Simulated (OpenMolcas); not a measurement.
## BaO: excited-state calculation (part 1 of 2)

BaO, computed with CASSCF/ANO-RCC-VDZ, DKH2 (OpenMolcas 26.06).

The geometry comes from this level: GFN2-xTB.

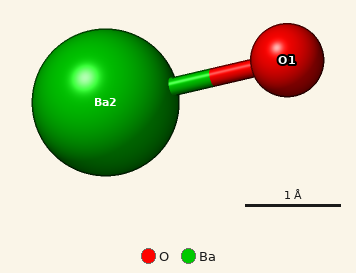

Fig. 1: The input geometry (ball-and-stick view, seen at a tilt; atoms are numbered from 1 in the order of the input). Sticks mark near contacts.

Input
```
>>> EXPORT MOLCAS_PRINT=2

&GATEWAY
  Coord=geom.xyz
  Basis=ANO-RCC-VDZ
  Group=NoSym

&SEWARD

&RASSCF
  FileOrb=$CurrDir/step1.ScfOrb
  Spin=1
  Nactel=2 0 0
  Inactive=31
  Ras2=2
  CIRoot=3 3 1
  OrbListing=Nothing
  OrbAppear=Compact
```

File geom.xyz
```
2

O      0.000000     0.000000     0.000000
Ba     0.000000     0.000000     2.100710
```

Run as:
```bash
export MOLCAS_MEM=1860
pymolcas step2.input > step2.log
```

The program's output
```
--- Start Module: gateway ---

                                              &GATEWAY

                       available to each process: 1.9 GB of memory, 1 thread

++    Symmetry information:
      ---------------------

                    Character Table for C1

                             E
                    a        1  x, y, xy, Rz, z, xz, Ry, yz, Rx, I
--

++    Basis set information:
      ----------------------

      Basis set label: O.ANO-RCC...3S2P.

      Electronic valence basis set:
      ------------------
      Associated Effective Charge   8.000000 au
      Associated Actual Charge      8.000000 au
      Nuclear Model: Point charge

      Shell  nPrim  nBasis  Cartesian Spherical Contaminant
         s      14       3        X
         p       9       2        X

      Basis set label: BA.ANO-RCC...7S6P2D.

      Electronic valence basis set:
      ------------------
      Associated Effective Charge  56.000000 au
      Associated Actual Charge     56.000000 au
      Nuclear Model: Point charge

      Shell  nPrim  nBasis  Cartesian Spherical Contaminant
         s      26       7        X
         p      22       6        X
         d      15       2                 X
--

++    Molecular structure info:
      -------------------------

                    ************************************************
                    **** Cartesian Coordinates / bohr, angstrom ****
                    ************************************************

     Center  Label                x              y              z                     x              y              z
        1      O1               0.000000       0.000000       0.000000              0.000000       0.000000       0.000000
        2      BA2              0.000000       0.000000       3.969767              0.000000       0.000000       2.100710
--

            Nuclear Potential Energy            112.85298319 au

--- Stop Module: gateway /rc=_RC_ALL_IS_WELL_ ---

--- Start Module: seward ---

                                              &SEWARD

                       available to each process: 1.9 GB of memory, 1 thread

               SEWARD will generate:
                  Multipole Moment integrals up to order  2
                  Kinetic Energy integrals
                  Nuclear Attraction integrals (point charge)
                  One-Electron Hamiltonian integrals
                  Velocity integrals
                  Relativistic Douglas-Kroll-Hess integrals:
                    - Parametrization         : EXP
                    - DKH order of Hamiltonian: 2
                    - DKH order of Properties : 0
                         - multipole moment operators
                         - electric potential operators
                         - contact operators
                  Orbital angular momentum around (  0.0000   0.0000   3.5572 )
                  Velocity quadrupole around (  0.0000   0.0000   3.5572 )
                  Atomic mean-field integrals
                  Two-Electron Repulsion integrals

                   Integrals are discarded if absolute value <: 1.00E-14
                   Integral cutoff threshold is set to       <: 1.00E-16

            Nuclear Potential Energy            112.85298319 au

      Basis set specifications :
      Symmetry species         a
      Basis functions           44

--- Stop Module: seward /rc=_RC_ALL_IS_WELL_ ---
--- Module seward spent 2 seconds ---

--- Start Module: rasscf ---

                                              &RASSCF

                       available to each process: 1.9 GB of memory, 1 thread

      Header of the ONEINT file:
      --------------------------

      OrdInt status: non-squared

      Cartesian coordinates in angstrom:
      -----------------------------------------------------
      No.  Label        X            Y            Z
      -----------------------------------------------------
       1   O1         0.00000000   0.00000000   0.00000000
       2   BA2        0.00000000   0.00000000   2.10071000
      -----------------------------------------------------
      Nuclear repulsion energy =  112.85298319

++    Wave function specifications:
      -----------------------------

      Number of closed shell electrons          62
      Number of electrons in active shells       2
      Max number of holes in RAS1 space          0
      Max nr of electrons in RAS3 space          0
      Number of inactive orbitals               31
      Number of active orbitals                  2
      Number of secondary orbitals              11
      Spin quantum number                      0.0
      State symmetry                             1
--

++    Orbital specifications:
      -----------------------

      Symmetry species                           1
                                                 a
      Frozen orbitals                            0
      Inactive orbitals                         31
      Active orbitals                            2
      RAS1 orbitals                              0
      RAS2 orbitals                              2
      RAS3 orbitals                              0
      Secondary orbitals                        11
      Deleted orbitals                           0
      Number of basis functions                 44
--

++    CI expansion specifications:
      ----------------------------

      Number of CSFs                             3
      Number of spin combinations                3
      Number of determinants                     4
      Number of root(s) required                 3
      Root chosen for geometry opt.              3
      CI roots used                              1     2     3
      weights                                0.333 0.333 0.333
      highest root included in the CI            3
      max. size of the explicit Hamiltonian      3
--

++    Optimization specifications:
      ----------------------------

      RASSCF algorithm: Conventional
      Maximum number of macro iterations       200
      Maximum number of SX iterations          100
      Threshold for RASSCF energy            1.000E-08
      Threshold for max MO rotation          1.000E-01
      Threshold for max BLB element          1.000E-04
      Level shift parameter                  5.000E-01
      Make Quasi-Newton update
--

      The MO-coefficients are taken from the file:
      step1.ScfOrb
      Title: SCF orbitals

      Total molecular charge    0.00

      ************************************************************************************************************************
      *                                            Wave function control section                                             *
      ************************************************************************************************************************

                                         RASSCF iterations: Energy and convergence statistics
                                         ----------------------------------------------------

          iter iter root      energy       change     param      element    value   shift minimum  type update hh:mm:ss
 Nr of preliminary CI iterations:   1
      Total energies have been shifted. Add                -8000.00 au
        1   1    6    0  -203.78388939    0.00E+00  -5.94E-02   31  42 1 -1.13E-01*  0.35   0.00    SX    NO    0:00:00
        2   1    5    0  -203.80148861   -1.76E-02*  5.36E-02   26  44 1  3.52E-02*  0.38   0.00    SX    NO    0:00:00
        3   1    5    0  -203.80722485   -5.74E-03*  4.57E-02   33  37 1  2.57E-02*  0.37   0.00    SX    NO    0:00:00
        4   1    5    0  -203.81028360   -3.06E-03*  3.92E-02   33  37 1  2.20E-02*  0.37   0.00    SX    NO    0:00:00
        5   1    5    0  -203.81227049   -1.99E-03*  5.20E-02   33  37 1  1.85E-02*  0.37   2.50    LS   YES    0:00:00
        6   1    5    0  -203.81423686   -1.97E-03*  6.65E-02   33  37 1  1.37E-02*  0.37   2.50    LS   YES    0:00:00
        7   1    5    0  -203.81559581   -1.36E-03*  5.57E-02   26  44 1 -1.56E-02*  0.38   1.52    QN   YES    0:00:00
        8   1    5    0  -203.81640086   -8.05E-04* -2.27E-02   32  37 1 -4.17E-03*  0.38   1.24    QN   YES    0:00:00
        9   1    5    0  -203.81661229   -2.11E-04* -2.26E-02   32  37 1 -3.61E-03*  0.38   2.05    LS   YES    0:00:00
       10   1    4    0  -203.81668770   -7.54E-05*  8.71E-03   32  37 1 -2.97E-03*  0.38   1.05    QN   YES    0:00:00
       11   1    4    0  -203.81678063   -9.29E-05*  1.04E-02   32  37 1 -1.91E-03*  0.38   2.23    LS   YES    0:00:00
       12   1    4    0  -203.81682137   -4.07E-05*  3.23E-03   32  43 1 -2.59E-03*  0.38   1.03    QN   YES    0:00:00
       13   1    4    0  -203.81684487   -2.35E-05*  2.86E-03   31  42 1 -9.15E-04*  0.38   1.89    LS   YES    0:00:00
       14   1    4    0  -203.81685161   -6.74E-06* -1.39E-03   31  42 1 -1.18E-03*  0.38   1.01    QN   YES    0:00:00
       15   1    4    0  -203.81685414   -2.53E-06*  5.03E-04   31  34 1  3.26E-04*  0.38   1.32    QN   YES    0:00:00
       16   1    4    0  -203.81685460   -4.55E-07*  2.92E-04   31  34 1  1.26E-04*  0.38   1.42    QN   YES    0:00:00
       17   1    3    0  -203.81685472   -1.24E-07*  1.54E-04   30  41 1  7.66E-05   0.38   1.32    QN   YES    0:00:00
       18   1    3    0  -203.81685475   -2.31E-08* -7.91E-05   32  37 1 -2.13E-05   0.38   1.38    QN   YES    0:00:00
       19   1    3    0  -203.81685475   -6.97E-09  -6.80E-05   30  41 1 -1.64E-05   0.38   1.61    QN   YES    0:00:00
      Convergence after 19 iterations
       20   1    3    0  -203.81685476   -3.22E-09  -6.80E-05   30  41 1 -1.59E-05   0.38   1.61    QN   YES    0:00:00

      ************************************************************************************************************************
                                                      Wave function printout:
                       occupation of active orbitals, and spin coupling of open shells (u,d: Spin up or down)
      ************************************************************************************************************************

      Note: transformation to natural orbitals
      has been made, which may change the order of the CSFs.

      printout of CI-coefficients larger than  0.05 for root  1
      energy=   -8203.950245
      conf/sym  11     Coeff  Weight
             1  20  -0.72207 0.52139
             2  ud   0.46593 0.21709
             3  02   0.51139 0.26152

      printout of CI-coefficients larger than  0.05 for root  2
      energy=   -8203.782977
      conf/sym  11     Coeff  Weight
             1  20   0.13545 0.01835
             2  ud  -0.62968 0.39650
             3  02   0.76495 0.58515

      printout of CI-coefficients larger than  0.05 for root  3
      energy=   -8203.717343
      conf/sym  11     Coeff  Weight
             1  20   0.67843 0.46026
             2  ud   0.62162 0.38641
             3  02   0.39156 0.15332

      Natural orbitals and occupation numbers for root  1
      sym 1:   1.294619   0.705381

      Natural orbitals and occupation numbers for root  2
      sym 1:   0.018075   1.981925

      Natural orbitals and occupation numbers for root  3
      sym 1:   1.989449   0.010551

      ************************************************************************************************************************
      *                                                    Final results                                                     *
      ************************************************************************************************************************

++    Final optimization conditions:
      ------------------------------

      Average CI energy                           -8203.81685476
      RASSCF energy for state  3                  -8203.71734283
      Super-CI energy                                -0.00000000
      RASSCF energy change                           -0.00000000
      Max change in MO coefficients               6.525E-05
      Max non-diagonal density matrix element    -6.802E-05
      Maximum BLB matrix element                 -1.588E-05
      (orbital pair  30,  41 in symmetry   1)
      Norm of electronic gradient            4.447E-01
--

      Final state energy(ies):
      ------------------------
```

Run time: the OpenMolcas run behind this (2 atoms in its input) needed 5.7 s (wall time) on one thread of Arm Neoverse V1. The host was shared, so the time is rough.
